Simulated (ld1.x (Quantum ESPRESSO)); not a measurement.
Run report: Bi, pseudopotential generation

- system: bismuth (Bi, Z = 83), core [Xe] 4f14 5d10, reference valence 6s1.5 6p3.5, valence charge 5.
- method: PAW potential, PBE, scalar-relativistic, made with ld1.x (Quantum ESPRESSO) 7.5

## Input
```
 &input
   title='Bi', zed=83., rel=1, dft='PBE', iswitch=3,
   config='[Xe] 4f14 5d10 6s1.5 6p3.5',
   nld=2, rlderiv=2.05, eminld=-3.0, emaxld=5.0, deld=0.02
 /
 &inputp
   pseudotype=3, lpaw=.true., tm=.true., lloc=-1, rcloc=0.75,
   nlcc=.false.,
   which_augfun='BESSEL', rmatch_augfun=0.60,
   file_pseudopw='Bi.UPF', file_wfcaegen='ae.wfc', file_wfcncgen='nc.wfc', file_beta='beta', file_chi='chi', file_wfcusgen='us.wfc'
 /
4
6S  1  0   1.50   0.00  0.80  1.00  0.0
6S  1  0   0.00  -0.40  0.80  1.00  0.0
6P  2  1   3.50   0.00  1.40  1.90  0.0
6P  2  1   0.00   0.05  1.40  1.90  0.0
 &test
   configts(1)='6s1.5 6p3.5'
 /
```

Launched with:
```bash
ld1.x < Bi.in > Bi.out
```

## Log
```
     Program LD1 v.7.5
     --------------------------- All-electron run ----------------------------

     Bi
     scalar relativistic calculation

     atomic number is 83.00
     dft =PBE   lsd =0 sic =0 latt =0  beta=0.20 tr2=1.0E-14
     Exchange-correlation= PBE
                           (   1   4   3   4   0   0   0)
     mesh =1283 r(mesh) = 100.09897 a.u. xmin = -7.00 dx = 0.01250
     1 Ry =  13.60569312 eV, c = 137.03599908

     n l     nl                  e(Ry)          e(Ha)          e(eV)
     1 0     1S 1( 2.00)     -6665.5738     -3332.7869    -90689.7522
     2 0     2S 1( 2.00)     -1197.6538      -598.8269    -16294.9098
     2 1     2P 1( 6.00)     -1024.2281      -512.1140    -13935.3332
     3 0     3S 1( 2.00)      -289.1501      -144.5750     -3934.0873
     3 1     3P 1( 6.00)      -239.6180      -119.8090     -3260.1690
     4 0     4S 1( 2.00)       -66.4209       -33.2104      -903.7023
     4 1     4P 1( 6.00)       -50.1966       -25.0983      -682.9592
     3 2     3D 1(10.00)      -189.9494       -94.9747     -2584.3936
     5 0     5S 1( 2.00)       -11.6628        -5.8314      -158.6804
     5 1     5P 1( 6.00)        -7.1104        -3.5552       -96.7421
     4 2     4D 1(10.00)       -31.6747       -15.8373      -430.9560
     4 3     4F 1(14.00)       -11.2812        -5.6406      -153.4885
     5 2     5D 1(10.00)        -2.0509        -1.0255       -27.9045
     6 0     6S 1( 1.50)        -1.1025        -0.5512       -14.9996
     6 1     6P 1( 3.50)        -0.3611        -0.1806        -4.9136

     final scf error:  3.8E-15 reached in  28 iterations

     Etot =  -43061.184200 Ry,  -21530.592100 Ha, -585877.257739 eV

     Ekin =   48864.076267 Ry,   24432.038134 Ha,  664829.626433 eV
     Encl = -107655.776680 Ry,  -53827.888340 Ha,-1464731.460430 eV
     Eh   =   16519.538405 Ry,    8259.769203 Ha,  224759.770075 eV
     Exc  =    -789.022192 Ry,    -394.511096 Ha,  -10735.193818 eV

     normalization and overlap integrals

     s(1S/1S) =  1.000000  <r> =   0.0158  <r2> =    0.0003  r(max) =   0.0096
     s(2S/2S) =  1.000000  <r> =   0.0665  <r2> =    0.0052  r(max) =   0.0561
     s(2P/2P) =  1.000000  <r> =   0.0605  <r2> =    0.0045  r(max) =   0.0471
     s(3S/3S) =  1.000000  <r> =   0.1716  <r2> =    0.0337  r(max) =   0.1582
     s(3P/3P) =  1.000000  <r> =   0.1737  <r2> =    0.0350  r(max) =   0.1582
     s(4S/4S) =  1.000000  <r> =   0.3770  <r2> =    0.1603  r(max) =   0.3565
     s(4P/4P) =  1.000000  <r> =   0.4026  <r2> =    0.1841  r(max) =   0.3748
     s(3D/3D) =  1.000000  <r> =   0.1575  <r2> =    0.0290  r(max) =   0.1295
     s(5S/5S) =  1.000000  <r> =   0.8308  <r2> =    0.7729  r(max) =   0.7739
     s(5P/5P) =  1.000000  <r> =   0.9479  <r2> =    1.0124  r(max) =   0.8553
     s(4D/4D) =  1.000000  <r> =   0.4225  <r2> =    0.2059  r(max) =   0.3795
     s(4F/4F) =  1.000000  <r> =   0.4410  <r2> =    0.2321  r(max) =   0.3434
     s(5D/5D) =  1.000000  <r> =   1.2318  <r2> =    1.7565  r(max) =   1.0316
     s(6S/6S) =  1.000000  <r> =   2.1591  <r2> =    5.2771  r(max) =   1.8564
     s(6P/6P) =  1.000000  <r> =   3.0087  <r2> =   10.4813  r(max) =   2.4441

     ------------------------ End of All-electron run ------------------------

     --------------------- Generating PAW atomic setup --------------------

      Generating local potential from pseudized AE potential:
      Matching radius rcloc =   0.7500

      Local pseudo, rcloc= 0.745 Estimated cut-off energy=    44.25 Ry

      Computing core charge for PAW:

       r > 1.79 : true rho core
       r < 1.79 : rho core = a sin(br)/r    a=   4.51  b=   1.51

      Integrated core pseudo-charge :   6.96
      Wfc-us  6S rcutus= 1.006  Estimated cut-off energy=    81.57 Ry
      Wfc-us  6S rcutus= 1.006  Estimated cut-off energy=    83.44 Ry
      Wfc-us  6P rcutus= 1.880  Estimated cut-off energy=    19.68 Ry
      Wfc-us  6P rcutus= 1.880  Estimated cut-off energy=    20.09 Ry

     Required augmentation: BESSEL   radius:    0.600000
     Suggested rho cutoff for augmentation: 150.01 Ry

 %%%%%%%%%%%%%%%%%%%%%%%%%%%%%%%%%%%%%%%%%%%%%%%%%%%%%%%%%%%%%%%%%%%%%%%%%%%%%%
     Error in routine new_paw_hamiltonian (1):
     negative rho
 %%%%%%%%%%%%%%%%%%%%%%%%%%%%%%%%%%%%%%%%%%%%%%%%%%%%%%%%%%%%%%%%%%%%%%%%%%%%%%

     stopping ...
```

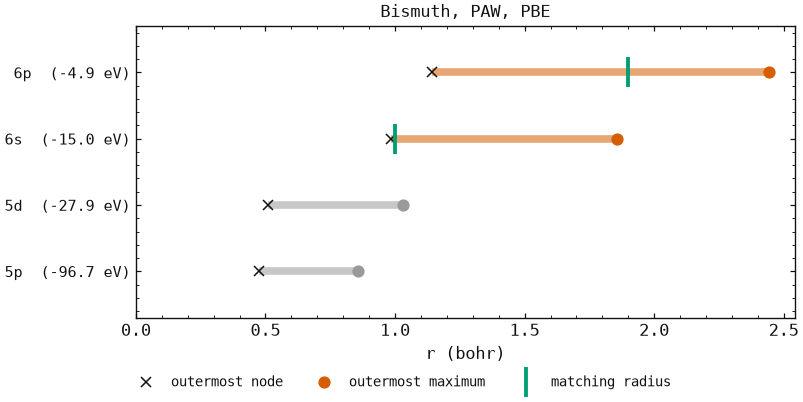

**Figure 1.** Outer shells of the all-electron reference atom: each bar runs from the outermost node (or the nucleus) to the outermost maximum of u(r); the tick is the radius chosen for the pseudo-wave. Shells without a tick have no pseudo-wave of their own. Levels, nodes and maxima are from ld1.x, scalar-relativistic.

- Radii against the shells: 6s: 1.00 bohr, between node and maximum; 6p: 1.90 bohr, between node and maximum.

## Outcome

- outcome: ended with an error
- hardware: 1 CPU thread, shared host

## Diagnosis

The generator stopped with the message “new_paw_hamiltonian: negative rho”. In words: the spherical valence density built from the smooth waves and the augmentation charge turned negative at some radius.

Time and hardware: the run behind this lasted 0.16 s of wall time on one thread (processor not recorded).
